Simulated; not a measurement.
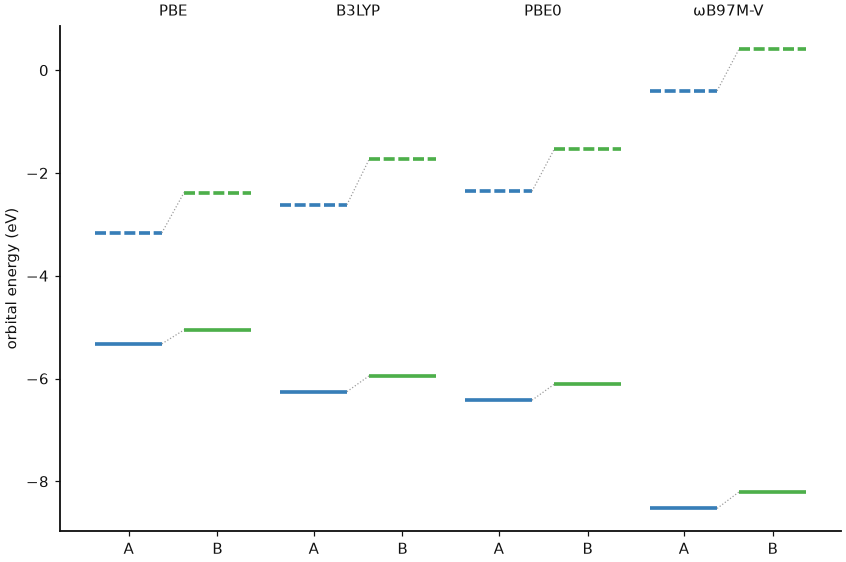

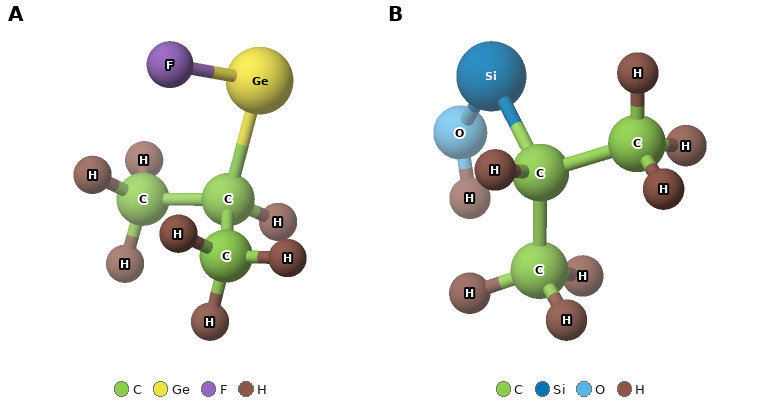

One change: A, C₃H₇FGe (SMILES C[CH](C)[Ge][F]), becomes B, C₃H₈OSi (SMILES CC(C)[Si]O). GeF (bound through Ge) on C is replaced by SiHO (bound through Si). HOMO (solid) and LUMO (dashed) computed in def2-TZVPP at PBE0-D4/def2-TZVP geometries, both minima by their frequencies, gas phase. Empty levels above zero depend strongly on the basis.

What does the change do to HOMO and LUMO?

PBE: the HOMO rises by 0.27 eV, the LUMO rises by 0.79 eV, and the separation goes from 2.16 to 2.67 eV. B3LYP: the HOMO rises by 0.31 eV, the LUMO rises by 0.88 eV, and the separation goes from 3.64 to 4.21 eV. PBE0: the HOMO rises by 0.31 eV, the LUMO rises by 0.82 eV, and the separation goes from 4.06 to 4.57 eV. ωB97M-V: the HOMO rises by 0.32 eV, the LUMO rises by 0.82 eV, and the separation goes from 8.12 to 8.62 eV.

Do the functionals agree on the effect?

They agree on the direction for both levels; the HOMO shift lies between 0.27 and 0.32 eV and the LUMO shift between 0.79 and 0.88 eV, while the separations themselves differ by up to 6.0 eV between functionals.

Note: one conformer of each flexible molecule.
